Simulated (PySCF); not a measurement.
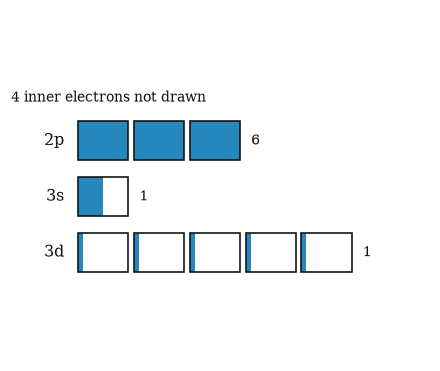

*The outer shells of the nominal configuration: a box for each of the 2l + 1 orbitals, shaded by the share of the shell that is filled, with the electron count at the right.*

**Al⁺: atomic calculation**

Al⁺, configuration 1s2 2s2 2p6 3s1 3d1, multiplicity 3. Computed at this level: unrestricted revPBE, aug-cc-pV(T+d)Z, non-relativistic, point nucleus (PySCF).

### Input file
```python
from pyscf import gto, scf, dft, mp, cc
import basis_set_exchange as bse
mol = gto.M(atom="Al 0 0 0", charge=1, spin=2, symmetry="D2h",
            basis=gto.basis.parse(bse.get_basis("aug-cc-pV(T+d)Z", elements=["Al"], fmt="nwchem")))
mf = dft.UKS(mol, xc="PBE_R,PBE")
mf.irrep_nelec = {'Ag': (3, 2), 'B1g': (1, 0), 'B1u': (1, 1), 'B2u': (1, 1), 'B3u': (1, 1)}
mf.kernel()
```

The script is an equivalent of what the driver set up; the driver started from orbitals of its own, so the log can be shorter than this script's would be, and it computed the properties (radii, ⟨L²⟩, response) afterwards. It held the occupations shell by shell, which the script's counts by irreducible representation don't always enforce.

### The program's output (extracts)
```
damping factor = 0
level_shift factor = 0
DIIS = <class 'pyscf.scf.diis.CDIIS'>
diis_start_cycle = 1
diis_space = 10
diis_damp = 0
SCF conv_tol = 1e-09
SCF conv_tol_grad = None
number electrons alpha = 7  beta = 5
XC functionals = PBE_R,PBE
    Y. Zhang and W. Yang.,  Phys. Rev. Lett. 80, 890 (1998)
    J. P. Perdew, K. Burke, and M. Ernzerhof.,  Phys. Rev. Lett. 77, 3865 (1996)
    J. P. Perdew, K. Burke, and M. Ernzerhof.,  Phys. Rev. Lett. 78, 1396 (1997)
cycle= 1 E= -241.696482227607  delta_E= -0.00483  |g|= 0.029  |ddm|= 0.297
cycle= 2 E= -241.696609038267  delta_E= -0.000127  |g|= 0.0144  |ddm|= 0.0649
cycle= 3 E= -241.696642316996  delta_E= -3.33e-05  |g|= 0.000526  |ddm|= 0.0141
cycle= 4 E= -241.696642460301  delta_E= -1.43e-07  |g|= 3.91e-05  |ddm|= 0.00113
cycle= 5 E= -241.696642462013  delta_E= -1.71e-09  |g|= 1.33e-06  |ddm|= 0.000224
cycle= 6 E= -241.696642462015  delta_E= -1.73e-12  |g|= 9.01e-08  |ddm|= 6.1e-06
converged SCF energy = -241.696642462015  <S^2> = 2.000021  2S+1 = 3.000014
```

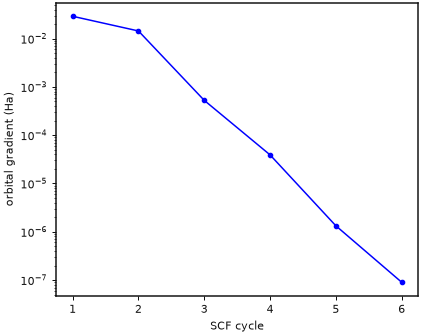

*Convergence: orbital gradient against the SCF cycle.*

The residual falls at every step. It goes from 0.029 to 9.0×10⁻⁸ in 6 steps.

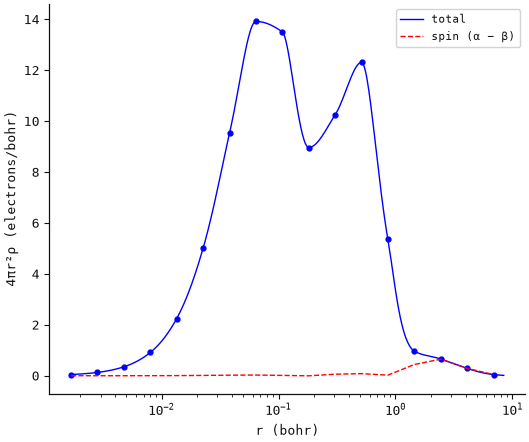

*Spherically averaged radial density 4πr²ρ of the mean field and its spin part; markers are the stored points, which are sparse, and the line is a monotone interpolation between them.*

The largest stored value is 13.9 electrons/bohr at r = 0.064 bohr. Root-mean-square radii of the shells: 1s 0.140, 2p 0.676, 2s 0.685, 3s 2.45, 3d 4.42 bohr.

### Key numbers

```tsv
quantity	value
outcome	converged
total energy	−241.696642 hartree
kinetic energy	240.881785 hartree
⟨S²⟩	2.000
⟨L²⟩	6.00
SCF iterations	6
hardware	1 CPU thread, shared host
CPU time	5.1 s (integrals apart)
```

### Remarks

The driver held the occupations shell by shell, and empty p levels lie below the filled 3d. This is not the ground configuration of the species. To bear in mind: unstable response matrix: no polarizability.
